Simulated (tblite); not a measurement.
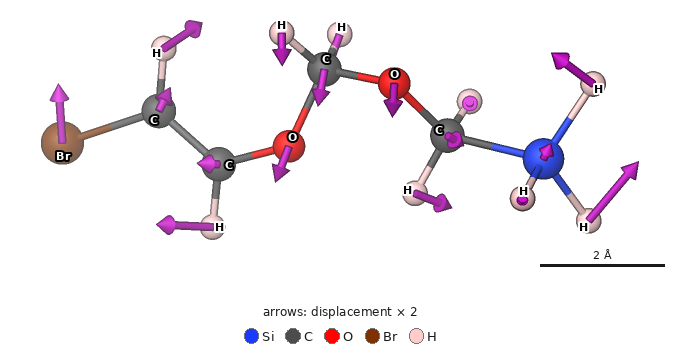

This is a relaxation of C$_{4}$H$_{9}$BrO$_{2}$Si. The starting structure is drawn; purple arrows show the displacements, magnified 2 times. The two geometries are superimposed by the best rigid fit.

Style: ball-and-stick. Shown at a tilt.

All numbers below come from tblite 0.8.0, GFN2-xTB geometry optimisation, gas phase. 

Describe the change and its energy.

Over 101 geometry steps the energy falls by 0.499 eV. The largest move after the best rigid fit is that of an H atom, 0.65 Å. By element the largest moves are H 0.65 Å, Br 0.51 Å, O 0.32 Å, C 0.31 Å, Si 0.16 Å. Some distances before and after: Br–C 1.928 → 1.888 Å, C–O 1.380 → 1.343 Å, C–O 1.394 → 1.427 Å, C–O 1.402 → 1.369 Å. Among the angles between lasting bonds that change: C–O–C 127.1° → 118.1°, Si–C–H 104.3° → 112.8°, O–C–H 116.3° → 108.8°. Among other motions, groups turn about C–O by about 25°.

Cost: the GFN2-xTB geometry optimisation behind this (17 atoms in its input) took 1.3 s of wall time on one thread of Arm Neoverse N1, with a peak memory of 0.18 GiB. The host was shared with other jobs, which can slow a run.
